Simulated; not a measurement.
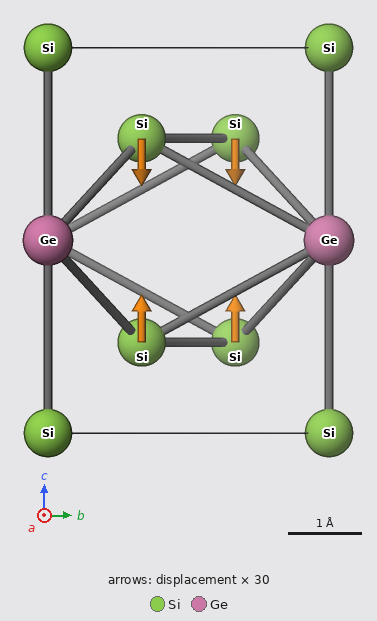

A relaxation of a crystal of Si5Ge (a generated structure, set up in P6/mmm). The starting structure is drawn; orange arrows show the displacements (the part carried along by the change of the cell is left out), 30 times their true length.

A ball-and-stick model of the cell of the calculation, seen along the a axis.

The calculation used an electronic-structure code, DFT PBE, scalar-relativistic, plane waves, PAW; settings changed.

The input:
```yaml
crystal:
  lattice:
    - [4.5028541705, 0.0, 0.0]
    - [-2.2514270853, 3.8995861012, 0.0]
    - [0.0, 0.0, 5.3479582991]
  atoms:
    - { symbol: Si, position: [0.0, 0.0, 0.0] }
    - { symbol: Si, position: [0.3333333333, 0.6666666667, 0.2352157007] }
    - { symbol: Si, position: [0.6666666667, 0.3333333333, 0.2352157007] }
    - { symbol: Si, position: [0.6666666667, 0.3333333333, 0.7647842993] }
    - { symbol: Si, position: [0.3333333333, 0.6666666667, 0.7647842993] }
    - { symbol: Ge, position: [0.0, 0.0, 0.5] }
basis:
  ecutwfc: 420
kpoints:
  mp_grid: { grid: [12, 12, 8] }
hamiltonian:
  xc: pbe
scf:
  occupations: { method: gaussian, width: 0.1 }
  algorithm: density_mixing
output:
  forces: true
  eigenvalues: true
  stress: true
relax:
  adjacent_minimum: "off"
  f_tol: 0.01
  max_steps: 80
  cell: { stress_tol: 0.05 }
```

Run as
```bash
dft run input.yaml --threads 1 --pin off --max-ram 2560MiB --backend cpu --events-out ev --progress --plain --runs-dir out
```

Q: Which element moves most?

A: Silicon: up to 0.022 Å, against 0.000 Å for germanium.

Q: What happened in the run?

A: Over 4 accepted moves (5 points after the start) the energy falls by 1.7 meV per atom. Largest force component: 0.16 eV/Å at the start, 0.00096 eV/Å at the end. Pressure: −0.02 GPa at the start and −0.01 GPa at the end. At 1 point the geometry stayed and the basis and grid were re-selected for the new cell (energy shift of less than 0.05 meV per atom at most each time). The largest moves relative to the cell, 0.022 Å, are those of Si2, Si3, Si4 and Si5. Si4 goes along −c. Ge stays in place. The drawn cell changes as follows: a = b 4.503 → 4.476 Å (−0.6 %), c 5.348 → 5.393 Å (+0.8 %); the volume changes by −0.4 %. Near-neighbour distances that change, for instance: Si2–Si5 2.516 → 2.582 Å, Si1–Ge6 2.674 → 2.697 Å, Si2–Ge6 2.960 → 2.942 Å, Si2–Si3 2.600 → 2.584 Å. The space group stays P6/mmm (No. 191).

Cost: the run behind this (6 atoms in its input) took 46 s on one thread of Intel Xeon Platinum 8488C (Sapphire Rapids), with a peak memory of 0.54 GiB. The host was shared, and the program was a development build.
